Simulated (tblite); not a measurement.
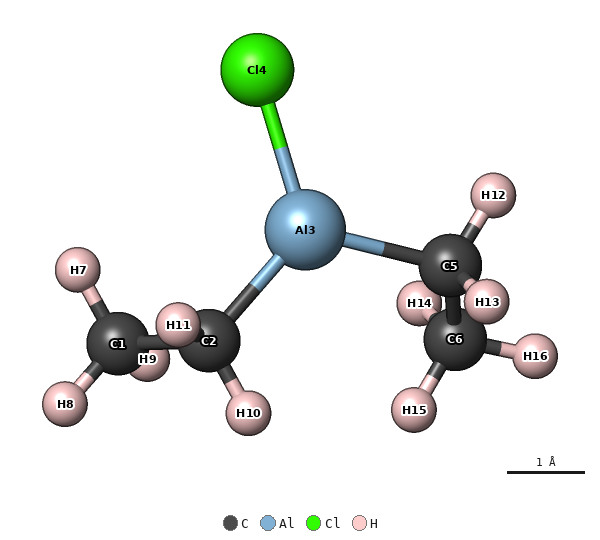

Fig. 1: The input geometry (ball-and-stick view, seen at a tilt; atoms are numbered from 1 in the order of the input). Sticks mark near contacts. Bond lengths as drawn: Al–C 1.99 to 2.01 Å, Al–Cl 2.19 Å, C–C 1.53 to 1.55 Å and C–H 1.09 to 1.12 Å.

**Run report: C4H10AlCl, geometry relaxation (part 1 of 3)**

- system: C4H10AlCl (aluminum, chlorodiethyl-), SMILES C[CH2][Al]([Cl])[CH2]C
- method: GFN2-xTB geometry optimisation, gas phase (tblite 0.8.0)

**The program's output**
```
step      E/eV     max force
  0    -525.36358    1.797
  1    -525.48110    1.354
  2    -525.57680    0.767
  3    -525.59054    0.249
  4    -525.59550    0.144
  5    -525.59992    0.133
  6    -525.60121    0.130
  7    -525.60363    0.102
  8    -525.60474    0.078
  9    -525.60555    0.060
 10    -525.60606    0.047
 11    -525.60663    0.053
 12    -525.60718    0.056
 13    -525.60770    0.060
 14    -525.60809    0.052
 15    -525.60838    0.034
 16    -525.60864    0.036
 17    -525.60891    0.040
 18    -525.60915    0.038
 19    -525.60937    0.034
 20    -525.60960    0.041
 21    -525.60994    0.055
 22    -525.61046    0.063
 23    -525.61108    0.073
 24    -525.61157    0.050
 25    -525.61189    0.044
 26    -525.61216    0.041
 27    -525.61248    0.047
 28    -525.61276    0.039
 29    -525.61292    0.026
 30    -525.61303    0.027
 31    -525.61317    0.035
 32    -525.61336    0.043
 33    -525.61357    0.035
 34    -525.61375    0.029
 35    -525.61391    0.032
 36    -525.61410    0.044
 37    -525.61436    0.041
 38    -525.61463    0.038
 39    -525.61487    0.040
 40    -525.61508    0.037
 41    -525.61534    0.054
 42    -525.61568    0.058
 43    -525.61609    0.050
 44    -525.61648    0.043
 45    -525.61679    0.044
 46    -525.61703    0.039
 47    -525.61726    0.039
 48    -525.61751    0.045
 49    -525.61774    0.035
 50    -525.61791    0.031
 51    -525.61803    0.026
 52    -525.61811    0.025
 53    -525.61820    0.023
 54    -525.61831    0.028
 55    -525.61841    0.020
 56    -525.61848    0.023
 57    -525.61854    0.023
 58    -525.61861    0.022
 59    -525.61872    0.028
 60    -525.61891    0.029
 61    -525.61917    0.049
 62    -525.61948    0.066
 63    -525.61984    0.071
 64    -525.62032    0.086
 65    -525.62089    0.088
 66    -525.62193    0.112
 67    -525.62334    0.110
 68    -525.62465    0.113
 69    -525.62442    0.202
 70    -525.62655    0.090
 71    -525.62750    0.062
 72    -525.62921    0.131
 73    -525.63003    0.100
 74    -525.63117    0.057
 75    -525.63165    0.135
 76    -525.63258    0.072
 77    -525.63311    0.068
 78    -525.63405    0.139
 79    -525.63484    0.080
 80    -525.63581    0.063
 81    -525.63664    0.065
 82    -525.63699    0.157
 83    -525.63836    0.082
 84    -525.63908    0.059
 85    -525.63928    0.170
 86    -525.64024    0.049
 87    -525.64071    0.049
 88    -525.64203    0.096
 89    -525.64265    0.042
 90    -525.64315    0.040
 91    -525.64354    0.073
 92    -525.64396    0.045
 93    -525.64419    0.066
 94    -525.64462    0.050
 95    -525.64481    0.051
 96    -525.64509    0.032
 97    -525.64536    0.036
 98    -525.64566    0.040
 99    -525.64548    0.063
100    -525.64586    0.042
101    -525.64594    0.042
102    -525.64610    0.032
103    -525.64632    0.024
104    -525.64648    0.030
105    -525.64675    0.051
106    -525.64709    0.060
107    -525.64747    0.047
108    -525.64778    0.043
109    -525.64800    0.033
110    -525.64822    0.030
111    -525.64852    0.040
112    -525.64879    0.034
113    -525.64899    0.032
114    -525.64916    0.033
115    -525.64933    0.038
116    -525.64949    0.033
117    -525.64963    0.027
118    -525.64973    0.027
119    -525.64982    0.026
120    -525.64993    0.034
121    -525.65004    0.027
122    -525.65015    0.023
123    -525.65026    0.031
124    -525.65040    0.039
125    -525.65062    0.041
126    -525.65089    0.041
127    -525.65110    0.028
128    -525.65122    0.019
129    -525.65129    0.018
130    -525.65135    0.016
131    -525.65142    0.022
132    -525.65150    0.025
133    -525.65158    0.027
134    -525.65166    0.022
135    -525.65174    0.024
136    -525.65185    0.026
137    -525.65195    0.023
138    -525.65205    0.019
139    -525.65212    0.023
140    -525.65218    0.023
141    -525.65225    0.022
142    -525.65231    0.017
143    -525.65235    0.013
144    -525.65238    0.012
145    -525.65241    0.013
146    -525.65245    0.013
147    -525.65250    0.015
148    -525.65256    0.017
149    -525.65266    0.029
150    -525.65280    0.041
151    -525.65299    0.037
152    -525.65320    0.031
153    -525.65340    0.043
154    -525.65359    0.042
155    -525.65379    0.051
156    -525.65401    0.034
157    -525.65418    0.030
158    -525.65430    0.023
159    -525.65440    0.028
160    -525.65446    0.023
161    -525.65452    0.019
162    -525.65457    0.023
163    -525.65464    0.019
164    -525.65469    0.017
165    -525.65473    0.016
166    -525.65477    0.019
167    -525.65483    0.023
168    -525.65493    0.025
169    -525.65512    0.033
170    -525.65542    0.036
171    -525.65588    0.048
172    -525.65666    0.059
173    -525.65791    0.074
174    -525.64723    0.446
175    -525.65000    0.477
176    -525.65921    0.144
177    -525.66135    0.114
178    -525.66228    0.085
179    -525.66330    0.067
180    -525.66433    0.062
181    -525.66497    0.086
182    -525.66557    0.061
183    -525.66591    0.046
184    -525.66617    0.049
185    -525.66637    0.053
186    -525.66654    0.060
187    -525.66679    0.040
188    -525.66701    0.049
189    -525.66721    0.034
190    -525.66733    0.028
191    -525.66741    0.024
192    -525.66750    0.032
193    -525.66762    0.037
194    -525.66772    0.026
195    -525.66780    0.022
196    -525.66785    0.022
197    -525.66791    0.019
198    -525.66798    0.019
199    -525.66808    0.023
200    -525.66818    0.020
201    -525.66828    0.030
202    -525.66840    0.033
203    -525.66857    0.031
204    -525.66877    0.047
205    -525.66901    0.053
206    -525.66910    0.049
207    -525.66939    0.026
208    -525.66947    0.017
209    -525.66955    0.014
210    -525.66960    0.013
211    -525.66965    0.016
212    -525.66967    0.012
213    -525.66968    0.010
214    -525.66970    0.008
```

**Trajectory as extended XYZ (Å, eV, eV/Å), 30 of the 215 frames kept, from step=0 to step=214**
```
16
Properties=species:S:1:pos:R:3:forces:R:3 step=0 energy=-525.36358
C     2.3023   -0.8709    0.2832   -0.2580  -0.0570  -0.1150
C     1.5949    0.3836   -0.2972    0.1580  -0.1570   0.7990
Al   -0.0020    0.8472    0.7897   -0.2460   0.4920   1.7110
Cl    0.1577    1.3349    2.9180   -0.0900  -0.3930  -1.6790
C    -1.8182    0.8388   -0.0808    0.3110   0.4060   0.2510
C    -2.1493   -0.5318   -0.6740    0.0740  -0.2920   0.2030
H     2.6089   -0.6801    1.3254   -0.1420  -0.2050  -0.4170
H     3.1930   -1.0964   -0.3171   -0.1910  -0.1220   0.2440
H     1.6014   -1.7390    0.2573    0.6420   0.5530   0.0830
H     1.2897    0.1845   -1.3194    0.1880   0.1190  -0.3280
H     2.3043    1.2280   -0.2584    0.0000  -0.2260  -0.3570
H    -2.5897    1.1166    0.6606    0.0560   0.0500  -0.2880
H    -1.8268    1.5990   -0.8905   -0.2360  -0.2460   0.3000
H    -2.1439   -1.2942    0.1340   -0.0110   0.3320  -0.6000
H    -1.3922   -0.7994   -1.4292   -0.4430  -0.0500   0.2820
H    -3.1453   -0.5029   -1.1245    0.1900  -0.2050  -0.0880
16
Properties=species:S:1:pos:R:3:forces:R:3 step=7 energy=-525.60363
C     2.3007   -0.8630    0.2820    0.0330  -0.0260   0.0210
C     1.5832    0.3855   -0.2577    0.0860  -0.0200  -0.0520
Al   -0.0170    0.8757    0.8413   -0.0050   0.0270   0.0040
Cl    0.1571    1.3108    2.8195    0.0190   0.0020  -0.0110
C    -1.8045    0.8480   -0.0559   -0.0650  -0.0250  -0.0210
C    -2.1455   -0.5241   -0.6622   -0.0230   0.0020  -0.0130
H     2.6086   -0.7032    1.3146    0.0260  -0.0250   0.0280
H     3.1870   -1.1058   -0.3056    0.0020   0.0360   0.0020
H     1.6365   -1.7252    0.2622   -0.0130  -0.0290   0.0020
H     1.3047    0.2095   -1.3034   -0.0520  -0.0170  -0.0060
H     2.3124    1.2051   -0.2935    0.0700   0.0410   0.0200
H    -2.6014    1.1326    0.6441   -0.0540   0.0020   0.0360
H    -1.8471    1.5889   -0.8638   -0.0230   0.0390  -0.0250
H    -2.1464   -1.2940    0.1065   -0.0160  -0.0350   0.0240
H    -1.4158   -0.8095   -1.4170    0.0420   0.0160   0.0070
H    -3.1277   -0.5134   -1.1340   -0.0280   0.0120  -0.0160
16
Properties=species:S:1:pos:R:3:forces:R:3 step=15 energy=-525.60838
C     2.3100   -0.8652    0.2857    0.0150  -0.0150   0.0140
C     1.5989    0.3889   -0.2542    0.0110  -0.0310  -0.0060
Al   -0.0186    0.8856    0.8288   -0.0110   0.0020   0.0080
Cl    0.1691    1.3127    2.8079    0.0060   0.0140  -0.0010
C    -1.8236    0.8510   -0.0530   -0.0160  -0.0160  -0.0080
C    -2.1552   -0.5224   -0.6630    0.0060  -0.0040  -0.0080
H     2.6193   -0.7185    1.3200    0.0060   0.0220   0.0160
H     3.1976   -1.1011   -0.3023   -0.0030   0.0020  -0.0040
H     1.6450   -1.7272    0.2614   -0.0050  -0.0130  -0.0220
H     1.3007    0.2052   -1.2946    0.0330   0.0070  -0.0010
H     2.3398    1.2000   -0.2970   -0.0220   0.0030  -0.0050
H    -2.6232    1.1286    0.6485    0.0020   0.0010   0.0270
H    -1.8723    1.5936   -0.8611   -0.0240   0.0130   0.0030
H    -2.1606   -1.2970    0.1020   -0.0170   0.0010   0.0280
H    -1.4096   -0.7995   -1.4053    0.0070  -0.0060  -0.0270
H    -3.1325   -0.5168   -1.1466    0.0110   0.0190  -0.0140
16
Properties=species:S:1:pos:R:3:forces:R:3 step=22 energy=-525.61046
C     2.3194   -0.8702    0.2900   -0.0040   0.0090  -0.0130
C     1.6033    0.3822   -0.2538    0.0380  -0.0500   0.0010
Al   -0.0222    0.8870    0.8220    0.0030  -0.0090  -0.0550
Cl    0.1802    1.3286    2.7963   -0.0010   0.0150   0.0020
C    -1.8358    0.8538   -0.0507   -0.0130  -0.0180  -0.0120
C    -2.1600   -0.5196   -0.6672   -0.0060   0.0040   0.0000
H     2.6259   -0.7199    1.3266   -0.0290  -0.0190  -0.0500
H     3.2099   -1.1010   -0.2983   -0.0310   0.0200   0.0350
H     1.6564   -1.7357    0.2544    0.0420   0.0380   0.0270
H     1.3233    0.1959   -1.2984   -0.0060   0.0100   0.0020
H     2.3399    1.1990   -0.2916   -0.0300  -0.0130   0.0190
H    -2.6281    1.1156    0.6671    0.0210  -0.0150   0.0000
H    -1.9106    1.6020   -0.8523    0.0130   0.0060   0.0300
H    -2.1803   -1.2904    0.1033   -0.0050   0.0100  -0.0390
H    -1.4068   -0.8002   -1.4029   -0.0070   0.0070   0.0360
H    -3.1298   -0.5094   -1.1672    0.0140   0.0050   0.0180
16
Properties=species:S:1:pos:R:3:forces:R:3 step=30 energy=-525.61303
C     2.3315   -0.8763    0.2923   -0.0110   0.0050   0.0020
C     1.6061    0.3650   -0.2590    0.0120   0.0000  -0.0070
Al   -0.0243    0.8840    0.7975   -0.0020  -0.0130   0.0030
Cl    0.1923    1.3595    2.7628    0.0030   0.0200   0.0120
C    -1.8488    0.8532   -0.0448   -0.0070  -0.0080   0.0120
C    -2.1696   -0.5135   -0.6746   -0.0030   0.0050   0.0020
H     2.6234   -0.7225    1.3312   -0.0030   0.0080  -0.0090
H     3.2307   -1.0942   -0.2860   -0.0150   0.0000   0.0220
H     1.6807   -1.7491    0.2565    0.0190  -0.0060  -0.0120
H     1.3511    0.1863   -1.3108   -0.0030  -0.0060  -0.0030
H     2.3280    1.1952   -0.2715    0.0120   0.0000  -0.0070
H    -2.6238    1.0897    0.6992   -0.0060   0.0050   0.0060
H    -1.9517    1.6198   -0.8254    0.0130  -0.0150   0.0090
H    -2.2115   -1.2859    0.0925    0.0010  -0.0020  -0.0150
H    -1.4001   -0.7985   -1.3907   -0.0210   0.0080  -0.0090
H    -3.1292   -0.4950   -1.1922    0.0100  -0.0020  -0.0070
16
Properties=species:S:1:pos:R:3:forces:R:3 step=37 energy=-525.61436
C     2.3356   -0.8780    0.2945    0.0070  -0.0100   0.0100
C     1.6089    0.3561   -0.2666   -0.0280   0.0280   0.0120
Al   -0.0220    0.8752    0.7928   -0.0160   0.0150   0.0150
Cl    0.2016    1.3962    2.7472    0.0120   0.0060  -0.0070
C    -1.8574    0.8433   -0.0294    0.0300   0.0200   0.0120
C    -2.1802   -0.5116   -0.6808    0.0050  -0.0010   0.0000
H     2.6117   -0.7148    1.3352    0.0050  -0.0110   0.0350
H     3.2444   -1.0879   -0.2684    0.0380  -0.0020  -0.0160
H     1.7001   -1.7606    0.2516   -0.0250  -0.0080  -0.0040
H     1.3628    0.1785   -1.3200   -0.0040  -0.0170  -0.0140
H     2.3295    1.1875   -0.2704    0.0010   0.0150  -0.0160
H    -2.6272    1.0780    0.7213    0.0040  -0.0200  -0.0190
H    -1.9550    1.6209   -0.8000   -0.0060  -0.0060   0.0110
H    -2.2295   -1.2948    0.0746   -0.0030  -0.0100  -0.0200
H    -1.4051   -0.7853   -1.3950   -0.0090  -0.0100  -0.0090
H    -3.1333   -0.4847   -1.2094   -0.0100   0.0100   0.0100
16
Properties=species:S:1:pos:R:3:forces:R:3 step=44 energy=-525.61648
C     2.3475   -0.8801    0.3049   -0.0080   0.0170  -0.0060
C     1.6121    0.3440   -0.2733   -0.0160   0.0110   0.0170
Al   -0.0180    0.8741    0.7911    0.0390  -0.0040   0.0030
Cl    0.2341    1.4672    2.7224    0.0110  -0.0040  -0.0240
C    -1.8623    0.8248   -0.0052   -0.0040  -0.0090  -0.0050
C    -2.1946   -0.5076   -0.6957   -0.0130  -0.0180  -0.0230
H     2.5937   -0.7197    1.3551   -0.0100  -0.0020  -0.0110
H     3.2756   -1.0724   -0.2350   -0.0120   0.0010   0.0040
H     1.7239   -1.7709    0.2389    0.0120   0.0090   0.0070
H     1.3765    0.1509   -1.3276   -0.0170  -0.0090   0.0360
H     2.3239    1.1844   -0.2851   -0.0020  -0.0130   0.0050
H    -2.6328    1.0378    0.7495    0.0100  -0.0040   0.0320
H    -1.9656    1.6249   -0.7521    0.0000   0.0000  -0.0100
H    -2.2623   -1.3174    0.0285    0.0260   0.0130   0.0320
H    -1.4215   -0.7710   -1.4148    0.0110   0.0000  -0.0290
H    -3.1453   -0.4512   -1.2247   -0.0280   0.0120  -0.0260
16
Properties=species:S:1:pos:R:3:forces:R:3 step=52 energy=-525.61811
C     2.3554   -0.8796    0.3158   -0.0070   0.0030   0.0000
C     1.6130    0.3345   -0.2718   -0.0100   0.0000   0.0000
Al   -0.0133    0.8718    0.7864    0.0240  -0.0020   0.0080
Cl    0.2693    1.5254    2.6926   -0.0030   0.0010   0.0020
C    -1.8647    0.8058    0.0092    0.0000   0.0130  -0.0050
C    -2.2088   -0.5044   -0.7157    0.0040  -0.0060  -0.0030
H     2.5769   -0.7223    1.3716    0.0080   0.0040  -0.0060
H     3.2960   -1.0557   -0.2073   -0.0060  -0.0040   0.0080
H     1.7458   -1.7781    0.2323    0.0060  -0.0050   0.0120
H     1.3732    0.1252   -1.3211   -0.0010   0.0070  -0.0010
H     2.3196    1.1790   -0.2948   -0.0010  -0.0130  -0.0040
H    -2.6221    0.9970    0.7835    0.0000   0.0020   0.0070
H    -1.9773    1.6275   -0.7125   -0.0150   0.0200  -0.0040
H    -2.2791   -1.3262   -0.0056    0.0020  -0.0170  -0.0070
H    -1.4392   -0.7576   -1.4425    0.0050   0.0050  -0.0160
H    -3.1596   -0.4246   -1.2430   -0.0080  -0.0090   0.0080
```

Timing: a run of the GFN2-xTB geometry optimisation behind this (16 atoms in its input) took 2.5 s on one thread of Arm Neoverse V1. The host was shared, so the time is rough.
